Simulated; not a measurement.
## Lattice dynamics of CrSiTe3 (R-3)

Aim: the phonons of CrSiTe3 (R-3) at a cell relaxed beforehand at this level.

Main program and level: unnamed code; DFT PBEsol, scalar-relativistic, plane waves, PAW; PAW set soft_1.

In doubt: the program warns that the response may not be converged on this k-mesh, which bears on dielectric and field responses.

**1. Starting point**

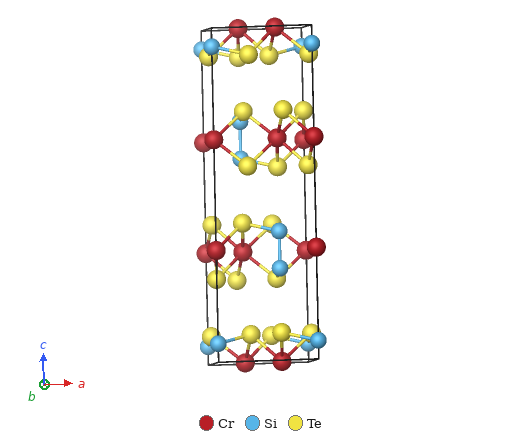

The cell as given, slightly off an axis (chromium red, silicon blue, tellurium yellow). This picture shows the conventional cell, with its axes. Bonds to atoms that aren't drawn are left out. Some periodic images of atoms are drawn too.

**2. Linear response at the zone centre**

The cell comes from relaxations at this level that are not shown. The zone centre is the only wavevector solved here; it holds the modes that light can see, as far as symmetry allows. The response to a homogeneous field gives the Born charges and the dielectric tensor, and its change with displacement the Raman tensors.

input.yaml

```yaml
crystal:
  lattice:
    - [3.3713305748, 1.9464386149, 6.8144143907]
    - [-3.3713305748, 1.9464386149, 6.8144143907]
    - [0.0, -3.8928772298, 6.8144143907]
  atoms:
    - { symbol: Cr, position: [0.6656678454, 0.6656678454, 0.6656678454], spin: 3.25 }
    - { symbol: Cr, position: [0.3343321546, 0.3343321546, 0.3343321546], spin: 3.25 }
    - { symbol: Si, position: [0.0556741877, 0.0556741877, 0.0556741877] }
    - { symbol: Si, position: [0.9443258123, 0.9443258123, 0.9443258123] }
    - { symbol: Te, position: [0.7186389838, 0.0799292831, 0.4498331016] }
    - { symbol: Te, position: [0.4498331016, 0.7186389838, 0.0799292831] }
    - { symbol: Te, position: [0.0799292831, 0.4498331016, 0.7186389838] }
    - { symbol: Te, position: [0.9200707169, 0.5501668984, 0.2813610162] }
    - { symbol: Te, position: [0.5501668984, 0.2813610162, 0.9200707169] }
    - { symbol: Te, position: [0.2813610162, 0.9200707169, 0.5501668984] }
kpoints:
  mp_grid: { grid: [8, 8, 8] }
hamiltonian:
  xc: pbesol
  pseudopotentials: { kind: paw, paw: { folder: soft_1 }, xc_functional: pbe }
scf:
  occupations: { method: gaussian, width: 0.02 }
output:
  eigenvalues: true
  populations: true
magnetization:
  spin_polarized: true
phonons:
  method: dfpt
  dielectric: true
  rigid_motions: translations
  raman: true
```

Run with:

```sh
> dft run input.yaml --threads 16 --pin off --max-ram 61440MiB --backend cuda --events-out ev --progress --plain --runs-dir out
```

Numbers of over 12 decimals in the logs are rounded to 6 here.

The program printed:

```text
Engine: dft, aarch64-unknown-linux-gnu
Pseudopotentials: kind: paw
Pseudopotential: Cr, paw, valence charge 14, recommended cutoff 420 eV (normal), soft_1/Cr.paw
Pseudopotential: Si, paw, valence charge 4, recommended cutoff 420 eV (normal), soft_1/Si.paw
Pseudopotential: Te, paw, valence charge 16, recommended cutoff 420 eV (normal), soft_1/Te.paw
Functional definition: PBEsol
  exchange = pbesol_x
  correlation = pbesol_c
Crystal: 10 atoms, lattice volume = 268.301 Å³
Basis set: ecut = 420 eV, 5267 PW (Γ), exchange–correlation on 108×108×108 points (8 copies of the dense FFT grid, shifted against one another)
Bands: 84, of which v1, the nominal top of the filled ones, is band 66 counted from 1 (65 counted from 0)
Symmetry: 6 space group operations
Space group: R-3 (ITA 148), of the structure as read, at distance tolerance 6.4e-5 Å
Magnetic group: BNS 148.17 (UNI 1247), of the structure as read, at distance tolerance 6.4e-5 Å
k-points: 90 of 512
Non-local potential: Cr, projectors of the file, l = 0: 3, l = 1: 2, l = 2: 3, l = 3: 1
Non-local potential: Si, projectors of the file, l = 0: 2, l = 1: 2, l = 2: 1
Non-local potential: Te, projectors of the file, l = 0: 2, l = 1: 2, l = 2: 2, l = 3: 1
PAW form: soft (Blöchl's): semilocal exchange-correlation on the pseudo side does not see the compensation charge
PAW frozen core: Cr, regenerated for the run's functional, and the local potential with it (the file was generated under x = pbe(κ = 0.804, μ = 0.219515), c = pbe(β = 0.066725))
PAW frozen core: Si, regenerated for the run's functional, and the local potential with it (the file was generated under x = pbe(κ = 0.804, μ = 0.219515), c = pbe(β = 0.066725))
PAW frozen core: Te, regenerated for the run's functional, and the local potential with it (the file was generated under x = pbe(κ = 0.804, μ = 0.219515), c = pbe(β = 0.066725))
PAW one-centre angular grid: Cr, 590 points (default); XC on 64 Gauss nodes
PAW one-centre angular grid: Si, 110 points (default); XC on 64 Gauss nodes
PAW one-centre angular grid: Te, 590 points (default); XC on 64 Gauss nodes
Initial density: superposition of atomic densities (chi_scale 0.1, normalization cell)
Starting moments: Σ|m| = 6.5 μB on 2 of 10 sites
Initial wavefunctions: pseudopotential atomic-orbital guess
[...]
Functional: x = pbesol(κ = 0.804, μ = 0.123457), c = pbesol(β = 0.046)
SCF 1 converged in 12 iterations: F = -49352.254260 eV  dr2 = 3.02e-8
  greatest PAW one-centre occupation: 1.000 electrons in one spin orbital (limit 2), on the Cr atom at site 1 (counted from 0), in its partial waves of l = 0
a single point of the input's cell can leave the moments in the input for a lower state (scf.lower_state_search): this run first made a single point of its cell. This run's own SCFs start from the density of the state that the single point found, with the moments in the input. The single point stayed on the moments in the input.
[...]
k-points: 260 of 512 (irreducible under 1 space group operation, time reversal used)
[...]
Stability of the state it starts from, as read at its close in the collinear treatment: not read negative (Ritz values of 1 − χ₀K, real part plus size of imaginary part, from 1.0 to 1.0, by its mixing steps under the symmetry group of the SCF that read it); its run was given moments
Starting moments: Σ|m| = 6.5 μB on 2 of 10 sites; this step starts from the density that it was given
[...]
iter 1 solved again at ethr=1.28e-6 eV; its pass at ethr=3.10e-3 eV (dr2=1.69e-3 eV) is discarded
SCF iter   1: F=—  HF=-49352.253337 eV  |F-HF|=—  |Δ(HF+E_count)|=         —  Δρ=1.68e-6 (↑1.68e-6 ↓1.21e-6)  dr2=1.71e-8  dr2_m=7.05e-10  M=6.000 μB ∫|m|=7.365 μB  β_m=0.65  ethr=1.28e-6  ⟨swp⟩=4.1  Hψ=301180  notcnv=0
eigensolver tolerance schedule: the retry pair's looser diagonalisation over-reported the residual by 98373.78 of it (diagonalisation noise at an unbounded share of the residual, at the tolerance the schedule requests for it); recorded, not acted on — ethr = c·dr2/N_el stays at c = 1.0e-1
[...]
SCF 2 converged in 8 iterations: F = -49352.254260 eV  dr2 = 3.36e-11
[...]
SCF 1 converged in 8 iterations: F = -49351.898835 eV  dr2 = 8.17e-11
[...]
SCF converged after 8 iterations
[...]
88.48      1             0.5972                 0.0000               —
        107.89      1             0.0117                 0.0000               —
        107.91      1             0.0120                 0.0000               —
        111.48      1             0.0103                 0.0000               —
        112.15      1             0.0000              4380.5205           0.085
        113.75      2             0.0000               257.0871           0.750
        141.77      1             0.0000              3786.6858           0.083
        188.73      1             0.0028                 0.0000               —
        214.66      1             2.4401                 0.0000               —
        217.12      1             2.2944                 0.0000               —
        217.17      1             0.0000               250.9575           0.103
        222.24      2             0.0000               942.7625           0.750
        243.10      1             0.1684                 0.0000               —
        348.03      2             0.0000              1100.5149           0.750
        354.64      1             6.7647                 0.0000               —
        358.96      1             6.9787                 0.0000               —
        498.39      1             0.0000             11482.9434           0.004
  optical modes at Γ + LO–TO along q̂ = [0.0000, 1.0000, 0.0000]:
      ω (cm⁻¹)  modes    IR ((D/Å)²/amu)  static Raman (Å⁴/amu)  depolarisation
         75.69      1             0.0000                39.1252           0.084
         84.62      2             0.0000               491.7349           0.750
         85.84      1             0.0208                 0.0000               —
         86.87      1             0.6659                 0.0000               —
         87.21      2             0.0000              2220.8437           0.750
         88.48      1             0.5972                 0.0000               —
        107.89      1             0.0117                 0.0000               —
        107.91      1             0.0120                 0.0000               —
        111.48      1             0.0103                 0.0000               —
        112.15      1             0.0000              4380.5205           0.085
        113.75      2             0.0000               257.0871           0.750
        141.77      1             0.0000              3786.6858           0.083
        188.73      1             0.0028                 0.0000               —
        214.66      1             2.4401                 0.0000               —
        217.12      1             2.2944                 0.0000               —
        217.17      1             0.0000               250.9575           0.103
        222.24      2             0.0000               942.7625           0.750
        243.10      1             0.1684                 0.0000               —
        348.03      2             0.0000              1100.5149           0.750
        354.64      1             6.7647                 0.0000               —
        358.96      1             6.9787                 0.0000               —
        498.39      1             0.0000             11482.9434           0.004
  optical modes at Γ + LO–TO along q̂ = [0.0000, 0.0000, 1.0000]:
      ω (cm⁻¹)  modes    IR ((D/Å)²/amu)  static Raman (Å⁴/amu)  depolarisation
         75.69      1             0.0000                39.1252           0.084
         84.62      2             0.0000               491.7349           0.750
         85.93      1             0.0206                 0.0000               —
         86.87      2             1.3317                 0.0000               —
         87.21      2             0.0000              2220.8437           0.750
        107.89      2             0.0233                 0.0000               —
        111.52      1             0.0103                 0.0000               —
        112.15      1             0.0000              4380.5205           0.085
        113.75      2             0.0000               257.0871           0.750
        141.77      1             0.0000              3786.6858           0.083
        188.74      1             0.0027                 0.0000               —
        214.66      2             4.8803                 0.0000               —
        217.17      1             0.0000               250.9575           0.103
        222.24      2             0.0000               942.7625           0.750
        243.36      1             0.1686                 0.0000               —
        348.03      2             0.0000              1100.5149           0.750
        354.64      2            13.5294                 0.0000               —
        498.39      1             0.0000             11482.9434           0.004
--- Löwdin populations: 10 sites ---
  site symbol       q [e]    m [muB]
     0     Cr     13.6104     3.2702
     1     Cr     13.6104     3.2702
     2     Si      3.9762     0.0720
     3     Si      3.9762     0.0720
     4     Te     16.0286    -0.1265
     5     Te     16.0286    -0.1265
     6     Te     16.0286    -0.1265
     7     Te     16.0286    -0.1265
     8     Te     16.0286    -0.1265
     9     Te     16.0286    -0.1265
  spilling = 0.004966 (of n_electrons = 132.000000)
```

Wall time 7.3 min (1 × NVIDIA GB200 with 16 threads of Arm Neoverse V2, shared host); peak memory 30 GiB.

This step gave:

```
magnetization                                           : 6 μB
absolute magnetization                                  : 7.375 μB
gap on the k-mesh                                       : 0.4448 eV
volume per atom                                         : 26.83 Å³
gap by spin                                             : 0.5570, 0.4448 eV
sum-rule residual before enforcement                    : 2.67e-4 eV/Å²
miss of the charge sum rule                             : 0.03590 e
estimated error of the dielectric tensor                : 0.1094
estimated error of the Born charges                     : 0.1124 e
point group                                             : -3
highest optical mode at the zone centre (no LO-TO term) : 498.4 cm⁻¹
lowest optical zone-centre mode                         : 75.69 cm⁻¹
mean high-frequency dielectric constant                 : 15.35
largest Born charge (third of the trace)                : 1.387 e
mean static dielectric constant                         : 16.41
top of the zone-centre spectrum with the field          : 498.4 cm⁻¹
```

Without the LO-TO term. Patterns of degenerate modes are one choice out of their space. Modes at Γ, with each element's share of the kinetic energy:

```csv
mode,frequency (cm⁻¹),symmetry,Cr %,Si %,Te %
1,0.0,acoustic,11,6,83
2,0.0,acoustic,11,6,83
3,0.0,acoustic,11,6,83
4,75.7,Ag,14,0,86
5,84.6,Eg,2,6,92
6,84.6,Eg,2,6,92
7,85.8,Au,4,32,64
8,86.9,Eu,2,4,94
9,86.9,Eu,2,4,94
10,87.2,Eg,5,2,93
11,87.2,Eg,5,2,93
12,107.9,Eu,2,2,96
13,107.9,Eu,2,2,96
14,111.5,Au,0,0,100
15,112.2,Ag,0,0,100
16,113.8,Eg,1,2,97
17,113.8,Eg,1,2,97
18,141.8,Ag,0,1,99
19,188.7,Au,9,53,38
20,214.7,Eu,85,0,15
21,214.7,Eu,85,0,15
22,217.2,Ag,86,0,14
23,222.2,Eg,92,0,8
24,222.2,Eg,92,0,8
25,243.1,Au,75,9,16
26,348.0,Eg,0,89,11
27,348.0,Eg,0,89,11
28,354.6,Eu,0,87,13
29,354.6,Eu,0,87,13
30,498.4,Ag,0,99,1
```

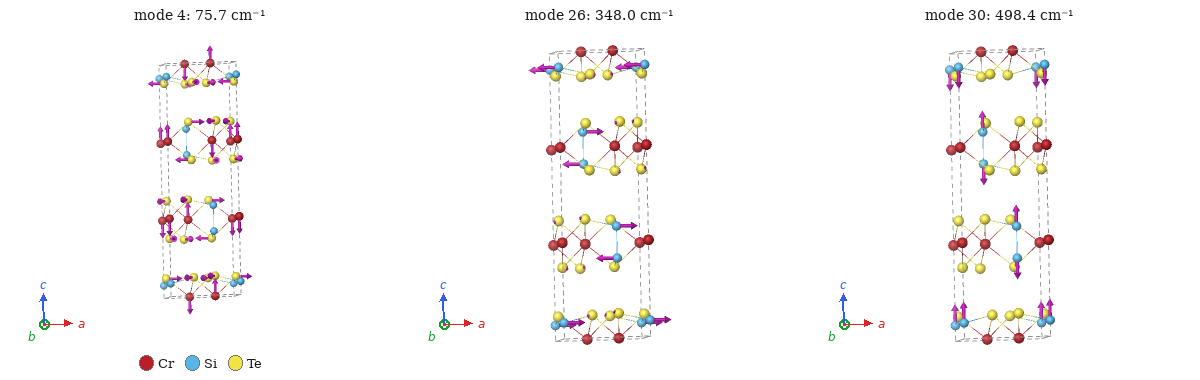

Displacement patterns of modes 4, 26 and 30 at Γ; arrows are exaggerated. Bonds to atoms that aren't drawn are left out. Some periodic images of atoms are drawn too.

Optical modes at the zone centre, without and with the macroscopic field of the longitudinal modes; each column is sorted by frequency, so a row need not hold one and the same mode. Modes with and without the field, by row:

```
rank among optical modes  no field (cm⁻¹)  q along (1, 0, 0) (cm⁻¹)  q along (0, 0, 1) (cm⁻¹)
                       1             75.7                      75.7                      75.7
                       2             84.6                      84.6                      84.6
                       3             84.6                      84.6                      84.6
                       4             85.8                      85.8                      85.9
                       5             86.9                      86.9                      86.9
                       6             86.9                      87.2                      86.9
                       7             87.2                      87.2                      87.2
                       8             87.2                      88.5                      87.2
                       9            107.9                     107.9                     107.9
                      10            107.9                     107.9                     107.9
                      11            111.5                     111.5                     111.5
                      12            112.2                     112.2                     112.2
                      13            113.8                     113.8                     113.8
                      14            113.8                     113.8                     113.8
                      15            141.8                     141.8                     141.8
                      16            188.7                     188.7                     188.7
                      17            214.7                     214.7                     214.7
                      18            214.7                     217.1                     214.7
                      19            217.2                     217.2                     217.2
                      20            222.2                     222.2                     222.2
                      21            222.2                     222.2                     222.2
                      22            243.1                     243.1                     243.4
                      23              348                       348                       348
                      24              348                       348                       348
                      25            354.6                     354.6                     354.6
                      26            354.6                       359                     354.6
                      27            498.4                     498.4                     498.4
```

Born charge (rows field, columns displacement) (e), principal values of the symmetric part by kind of site:

```
atom  atoms with these values    low  middle   high   mean
 Cr1                        2   0.37    1.34   1.34   1.01
 Si3                        2   0.12    2.02   2.02   1.39
 Te5                        6  -1.29   -1.10  -0.01  -0.80
```

In full for Cr1:

```
 1.34 -0.03  0.00
 0.03  1.34  0.00
 0.00  0.00  0.37
```

High-frequency dielectric tensor:

```
17.72  0.00  0.00
 0.00 17.72  0.00
 0.00  0.00 10.63
```

Static dielectric tensor (ions relaxed, fixed cell):

```
19.28  0.00  0.00
 0.00 19.28  0.00
 0.00  0.00 10.68
```

[end of part 1 of 2]

[Logs are printed without paths, hosts, clocks, repeated set-up lines and the standing remarks that a program may print on its own settings, such as how far it seeks lower states.]

[Hosts, paths, dates, database ids (printed as entryN), source tags and the programs' standing remarks are cut or masked in the printed files.]
